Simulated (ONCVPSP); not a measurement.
Ir: pseudopotential generation

Iridium (Ir, Z = 77), core [Kr] 4d10 4f14, reference valence 5s2 5p6 5d6 (an ion of charge +3), valence charge 17. Computed at this level: ONCV potential, PBE, scalar-relativistic, made with ONCVPSP 4.0.1.

## Input file
```
# ATOM AND REFERENCE CONFIGURATION
# atsym  z   nc   nv     iexc    psfile
  Ir 77.00   10    3        4      upf
#
#   n    l    f
    1    0    2.00
    2    0    2.00
    2    1    6.00
    3    0    2.00
    3    1    6.00
    3    2   10.00
    4    0    2.00
    4    1    6.00
    4    2   10.00
    4    3   14.00
    5    0    2.00
    5    1    6.00
    5    2    6.00
#
# PSEUDOPOTENTIAL AND OPTIMIZATION
# lmax
    3
#
#   l,   rc,      ep,       ncon, nbas, qcut
    0    1.50    0.00    4    8    8.80
    1    1.90    0.00    5    8    5.00
    2    2.25    0.00    3    7    8.50
    3    1.85    0.47    3    6    6.10
#
# LOCAL POTENTIAL
# lloc, lpopt,  rc(5),   dvloc0
    4    2    1.20    6.00
#
# VANDERBILT-KLEINMAN-BYLANDER PROJECTORs
# l, nproj, debl
    0    2    0.60
    1    2    1.80
    2    1    1.60
    3    1    0.90
#
# MODEL CORE CHARGE
# icmod, fcfact, rcfact
    3    4.00    1.00
#
# LOG DERIVATIVE ANALYSIS
# epsh1, epsh2, depsh
   -6.00    5.00    0.04
#
# OUTPUT GRID
# rlmax, drl
    6.00    0.01
#
# TEST CONFIGURATIONS
# ncnf
    4
# nvcnf
#   n    l    f
    4
    5    0    2.00
    5    1    6.00
    5    2    7.00
    6    0    2.00
#
    4
    5    0    2.00
    5    1    6.00
    5    2    7.00
    6    0    1.00
#
    3
    5    0    2.00
    5    1    6.00
    5    2    7.00
#
    3
    5    0    2.00
    5    1    6.00
    5    2    8.00
#
```

Hardware: 1 CPU thread, shared host.

Run as:
```bash
oncvpsp.x < Ir.dat > Ir.out
```

## Output (extracts)
```
ONCVPSP  (Optimized Norm-Conservinng Vanderbilt PSeudopotential)
scalar-relativistic version 4.0.1

#   n    l    f        energy (Ha)
    1    0    2.00    -2.7992238E+03
    2    0    2.00    -4.9063795E+02
    2    1    6.00    -4.2633388E+02
    3    0    2.00    -1.1565307E+02
    3    1    6.00    -9.6853829E+01
    3    2   10.00    -7.6180631E+01
    4    0    2.00    -2.5592679E+01
    4    1    6.00    -1.9428318E+01
    4    2   10.00    -1.1862489E+01
    4    3   14.00    -3.4534132E+00
    5    0    2.00    -4.7614010E+00
    5    1    6.00    -3.1622656E+00
    5    2    6.00    -1.3554997E+00

Reference configufation results
  iterations    21
  all-electron total energy (Ha)   -1.78254221D+04

Begin loop to  construct optimized pseudo wave functions
and semi-local pseudopoentials for all angular momenta

WARNING wellstate: moderately localized bound state found for n= 6 l=  0
WARNING scattering state with energy  0.05000000
WARNING will be used for the first projector

   Wellstate for l =  0  n =  8
     eigenvalue =   0.0500
     asymptotic potential =   0.5500
     half-point radius =  6.2206

Calculating optimized projector #   1

 for l=   0

    Fraction of norm inside rc  0.938029
    Optimizing pswf for qcut=   8.80 a_B^-1,  ecut=  38.72 Ha
    Residual kinetic energy error=  1.28D-06 Ha

    Energy error per electron        Cutoff
         Ha          eV             Ha
         0.01000     0.27211       22.19
         0.00100     0.02721       27.87
         0.00010     0.00272       32.21
         0.00001     0.00027       35.56

Calculating optimized projector #   2

 for l=   0

    Fraction of norm inside rc  0.024917
    Optimizing pswf for qcut=   8.80 a_B^-1,  ecut=  38.72 Ha
    Residual kinetic energy error=  1.12D-06 Ha

    Energy error per electron        Cutoff
         Ha          eV             Ha
         0.01000     0.27211       16.25
         0.00100     0.02721       24.46
         0.00010     0.00272       30.22
         0.00001     0.00027       34.71

WARNING wellstate: moderately localized bound state found for n= 6 l=  1
WARNING scattering state with energy  0.05000000
WARNING will be used for the first projector

   Wellstate for l =  1  n =  7
     eigenvalue =   0.0500
     asymptotic potential =   0.5500
     half-point radius =  3.4194

Calculating optimized projector #   1

 for l=   1

    Fraction of norm inside rc  0.963570
    Optimizing pswf for qcut=   5.00 a_B^-1,  ecut=  12.49 Ha
    Residual kinetic energy error=  1.49D-03 Ha

    Energy error per electron        Cutoff
         Ha          eV             Ha
         0.01000     0.27211       10.38
         0.00100     0.02721       13.40
         0.00010     0.00272       27.92
         0.00001     0.00027       41.56

Calculating optimized projector #   2

 for l=   1

    Fraction of norm inside rc  0.066838
    Optimizing pswf for qcut=   5.00 a_B^-1,  ecut=  12.49 Ha
    Residual kinetic energy error=  4.21D-04 Ha

    Energy error per electron        Cutoff
         Ha          eV             Ha
         0.01000     0.27211        8.60
         0.00100     0.02721       11.46
         0.00010     0.00272       19.45
         0.00001     0.00027       57.40

Calculating optimized projector #   1

 for l=   2

    Fraction of norm inside rc  0.881983
    Optimizing pswf for qcut=   8.49 a_B^-1,  ecut=  36.05 Ha
    Residual kinetic energy error=  6.80D-10 Ha

    Energy error per electron        Cutoff
         Ha          eV             Ha
         0.01000     0.27211       13.86
         0.00100     0.02721       17.91
         0.00010     0.00272       21.35
         0.00001     0.00027       24.28

   Wellstate for l =  3  n =  6
     eigenvalue =   0.4700
     asymptotic potential =   0.9700
     half-point radius =  3.9856

Calculating optimized projector #   1

 for l=   3

    Fraction of norm inside rc  0.148060
    Optimizing pswf for qcut=   6.10 a_B^-1,  ecut=  18.60 Ha
    Residual kinetic energy error=  1.49D-04 Ha

    Energy error per electron        Cutoff
         Ha          eV             Ha
         0.01000     0.27211       11.01
         0.00100     0.02721       15.39
         0.00010     0.00272       20.45
         0.00001     0.00027       48.13

Construct Vanderbilt / Kleinmman-Bylander projectors

B matrix Hermiticity error, ll=   0
   1   2    4.9760E-04

  Orthonormal projector coefficients  1.1072E+01 -2.1672E+00

B matrix Hermiticity error, ll=   1
   1   2   -3.3999E-04

  Orthonormal projector coefficients -1.8040E+00  1.5245E+00

Model core correction analysis
  based on d2Exc/dn_idn_j

d2excae - all-electron derivatives

   -2.979780D-02   -2.593000D-02   -1.459870D-02
   -2.593003D-02   -2.573131D-02   -1.845684D-02
   -1.459865D-02   -1.845673D-02   -2.200569D-02

d2excps - pseudofunction derivatives with no core correction

   -4.509477D-02   -3.641475D-02   -1.813921D-02
   -3.641569D-02   -3.214446D-02   -2.053990D-02
   -1.813969D-02   -2.053986D-02   -2.322488D-02

rms 2nd derivative error    7.675676E-03

rmatch, rhocmatch    0.8470   15.3178

Teter function model core charge with specified parameters

d2excps - pseudofunction derivatives with core correction

   -3.899181D-02   -3.238491D-02   -1.737989D-02
   -3.238547D-02   -2.957403D-02   -2.012384D-02
   -1.738021D-02   -2.012378D-02   -2.322782D-02

rms 2nd derivative error    4.774454E-03

Pseudoatom total energy -103.314437

Diagnostic tests using Vanderbilt-Kleinman-Bylander pseudopotentials
  1 or more projectors used as specified by nproj input data

   l    rcore       rmatch      e in        delta e   norm test  slope test

   0   1.5042134   1.5498846  -4.7614010   0.0000050   1.0002861   1.0002786
   0   1.5042134   1.5498846   0.0500000   0.0000624   1.0003310   1.0003310

   1   1.9108592   1.9688771  -3.1622656   0.0000035   1.0002015   1.0001977
   1   1.9108592   1.9688771   0.0500000   0.0000269   1.0001767   1.0001767

   2   2.2592909   2.3278879  -1.3554997  -0.0000028   0.9999951   1.0000032

   3   1.8545510   1.9108592   0.4700000  -0.0000820   0.9999712   0.9999712

 Testing for bound ghosts
   n   l    E NL Schr. Eq   E Basis Diag.   E Cutoff

   1   0       -4.761396       -4.761391    116.88

   2   1       -3.162262       -3.162251     83.58

   3   2       -1.355503       -1.355185     36.33

   4   3       -0.367762       -0.290478     42.78

 Testing for highly-localized positive-energy ghosts
       l    <radius>/rc     E Basis Diag.   E Cutoff

Test configuration 0

   n   l     f        eae           eps        diff
   1   0  2.0000-2799.22383653
   2   0  2.0000 -490.63795303
   2   1  6.0000 -426.33388224
   3   0  2.0000 -115.65307094
   3   1  6.0000  -96.85382859
   3   2 10.0000  -76.18063118
   4   0  2.0000  -25.59267880
   4   1  6.0000  -19.42831770
   4   2 10.0000  -11.86248919
   4   3 14.0000   -3.45341320
   5   0  2.0000   -4.76140101   -4.76139598    5.02D-06
   5   1  6.0000   -3.16226565   -3.16226212    3.52D-06
   5   2  6.0000   -1.35549971   -1.35550254   -2.83D-06

    Total energies and differences
      AE_ref= -1.78254221D+04  AE_tst= -1.78254221D+04  dif=  0.00D+00
      PS_ref= -1.03314437D+02  PS_tst= -1.03314437D+02  dif= -4.83D-13
      PSP excitation error=  4.83D-13

Test configuration 1

   n   l     f        eae           eps        diff
   1   0  2.0000-2798.04809588
   2   0  2.0000 -489.46589911
   2   1  6.0000 -425.16167727
   3   0  2.0000 -114.48286607
   3   1  6.0000  -95.68361679
   3   2 10.0000  -75.01033426
   4   0  2.0000  -24.42333224
   4   1  6.0000  -18.25911217
   4   2 10.0000  -10.69358011
   4   3 14.0000   -2.28550074
   5   0  2.0000   -3.60091853   -3.59940166    1.52D-03
   5   1  6.0000   -2.01014307   -2.00909848    1.04D-03
   5   2  7.0000   -0.26266829   -0.26281053   -1.42D-04
   6   0  2.0000   -0.23267220   -0.23278439   -1.12D-04

    Total energies and differences
      AE_ref= -1.78254221D+04  AE_tst= -1.78275495D+04  dif= -2.13D+00
      PS_ref= -1.03314437D+02  PS_tst= -1.05442781D+02  dif= -2.13D+00
      PSP excitation error=  9.20D-04

Test configuration 2

   n   l     f        eae           eps        diff
   1   0  2.0000-2798.35470907
   2   0  2.0000 -489.77016094
   2   1  6.0000 -425.46599407
   3   0  2.0000 -114.78754322
   3   1  6.0000  -95.98829847
   3   2 10.0000  -75.31483082
   4   0  2.0000  -24.72827796
   4   1  6.0000  -18.56402584
   4   2 10.0000  -10.99838306
   4   3 14.0000   -2.59031417
   5   0  2.0000   -3.90655020   -3.90564744    9.03D-04
   5   1  6.0000   -2.31690693   -2.31616846    7.38D-04
   5   2  7.0000   -0.56312981   -0.56328690   -1.57D-04
   6   0  1.0000   -0.49856597   -0.49871712   -1.51D-04

    Total energies and differences
      AE_ref= -1.78254221D+04  AE_tst= -1.78271865D+04  dif= -1.76D+00
      PS_ref= -1.03314437D+02  PS_tst= -1.05079437D+02  dif= -1.77D+00
      PSP excitation error=  6.52D-04

Test configuration 3

   n   l     f        eae           eps        diff
   1   0  2.0000-2798.70196854
   2   0  2.0000 -490.11424978
   2   1  6.0000 -425.81016652
   3   0  2.0000 -115.13187023
   3   1  6.0000  -96.33263159
   3   2 10.0000  -75.65896240
   4   0  2.0000  -25.07279106
   4   1  6.0000  -18.90848291
   4   2 10.0000  -11.34267453
   4   3 14.0000   -2.93449682
   5   0  2.0000   -4.25079574   -4.25075205    4.37D-05
   5   1  6.0000   -2.66153524   -2.66123800    2.97D-04
   5   2  7.0000   -0.89701874   -0.89713778   -1.19D-04

    Total energies and differences
      AE_ref= -1.78254221D+04  AE_tst= -1.78265445D+04  dif= -1.12D+00
      PS_ref= -1.03314437D+02  PS_tst= -1.04437093D+02  dif= -1.12D+00
      PSP excitation error=  2.79D-04

Test configuration 4

   n   l     f        eae           eps        diff
   1   0  2.0000-2798.24580283
   2   0  2.0000 -489.65673738
   2   1  6.0000 -425.35268316
   3   0  2.0000 -114.67537556
   3   1  6.0000  -95.87614098
   3   2 10.0000  -75.20224314
   4   0  2.0000  -24.61672731
   4   1  6.0000  -18.45241419
   4   2 10.0000  -10.88656271
   4   3 14.0000   -2.47875589
   5   0  2.0000   -3.79896523   -3.79903177   -6.65D-05
   5   1  6.0000   -2.21606312   -2.21570276    3.60D-04
   5   2  8.0000   -0.48793482   -0.48809105   -1.56D-04

    Total energies and differences
      AE_ref= -1.78254221D+04  AE_tst= -1.78272323D+04  dif= -1.81D+00
      PS_ref= -1.03314437D+02  PS_tst= -1.05125086D+02  dif= -1.81D+00
      PSP excitation error=  4.92D-04
```

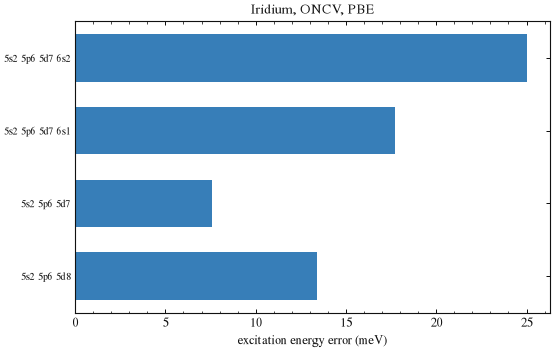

**Figure 1.** Errors, all-electron minus pseudo, of the energies of valence configurations relative to the unpolarised reference 5s2 5p6 5d6.

- Worst configuration: 5s2 5p6 5d7 6s2 (neutral): the error is +25 meV on an all-electron energy of -57.89 eV relative to the reference, or 0.043 %.
- Configurations within 10 meV and within 50 meV: 1 and 4 of 4.

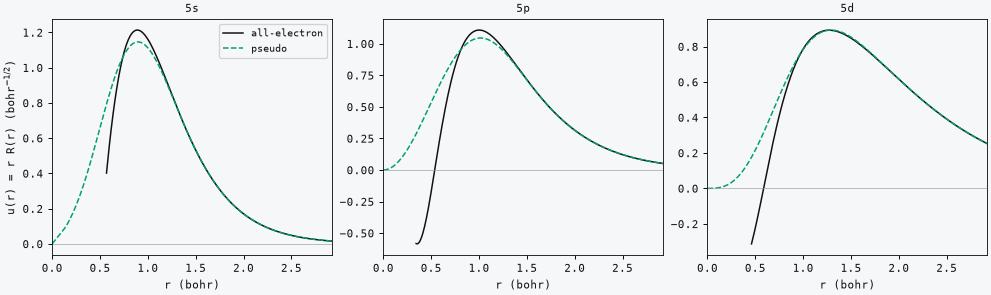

**Figure 2.** Partial waves u(r) = r R(r), all-electron (solid) and pseudo (dashed). The innermost oscillations of some all-electron curves aren't drawn. Reference configuration 5s2 5p6 5d6.

- Matching radii: 5s at 1.50 bohr; 5p at 1.90 bohr; 5d at 2.25 bohr. The curves merge smoothly, so the plot gives these only roughly.
- Nodes of the pseudo-waves: 5s has no node; 5p has no node; 5d has no node.

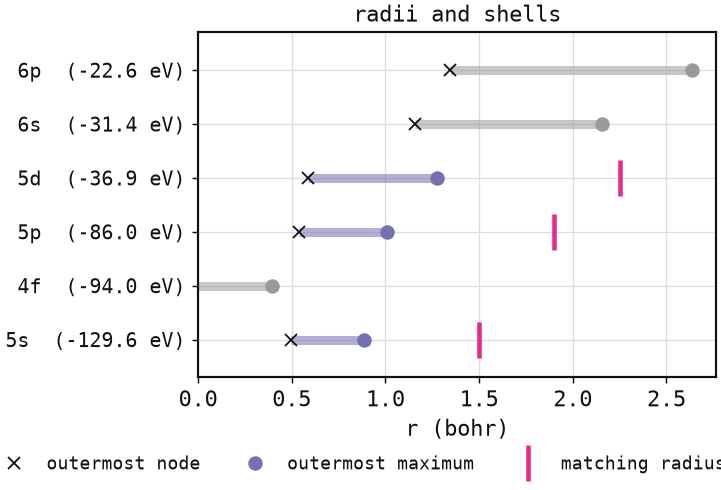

**Figure 3.** Outer shells of the all-electron reference atom: each bar runs from the outermost node (or the nucleus) to the outermost maximum of u(r); the tick is the radius chosen for the pseudo-wave. Shells without a tick have no pseudo-wave of their own. Levels, nodes and maxima are from ld1.x, scalar-relativistic.

- Radii against the shells: 5s: 1.50 bohr, outside the maximum; 5p: 1.90 bohr, outside the maximum; 5d: 2.25 bohr, outside the maximum.

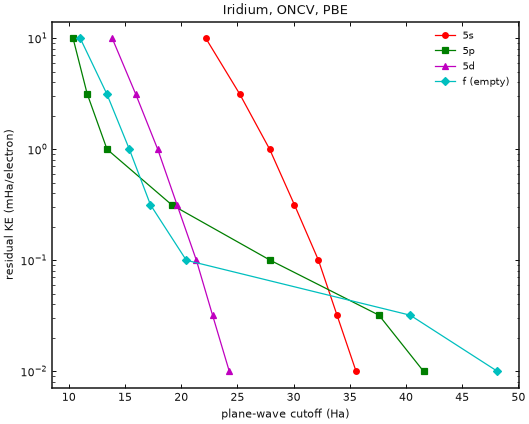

**Figure 4.** Residual kinetic energy of the pseudo-waves (the first of each channel, and further valence shells) beyond the plane-wave cutoff, as the generator prints it.

- Cutoffs for 1 mHa per electron: 5s: 28 Ha; 5d: 18 Ha; f (empty): 15 Ha; 5p: 13 Ha.
- Hardest wave at 1 mHa per electron: 5s, with rc = 1.50 bohr and qcut = 8.8 1/bohr. The optimisation minimises, but can't always remove, the kinetic energy above qcut²/2 = 38.7 Ha, and a larger rc would as a rule soften the wave at some cost in transferability.
- Cutoffs for the occupied states: 28 Ha for 1 mHa and 32 Ha for 0.1 mHa per electron. The first is set by 5s.

## Key numbers

- outcome: generated
- cutoffs needed: 28 Ha and 32 Ha (the cutoffs at which the residual kinetic energy of the hardest occupied pseudo-wave falls to 1 and 0.1 mHa per electron)
- ghost test: no bound ghost flagged; no localised positive-energy state flagged
- largest excitation error: +25 meV (all-electron minus pseudo) for 5s2 5p6 5d7 6s2, out of 4 test configurations
- rms error of d²Exc/dni dnj: 7.68 mHa without and 4.77 mHa with the model core
- range over which the phases arctan(r R′/R) at the test radius agree within 0.05 rad (a looser test near the poles than one of phase shifts): s: over the whole range computed; p: over the whole range computed; d: over the whole range computed; f: between about -3.3 and 3.4 Ha
- wall time: 5.5 s

## Notes

Warnings of the program, in the generation or the tests: wellstate: moderately localized bound state found for n= 6 l= 0; wellstate: moderately localized bound state found for n= 6 l= 1.
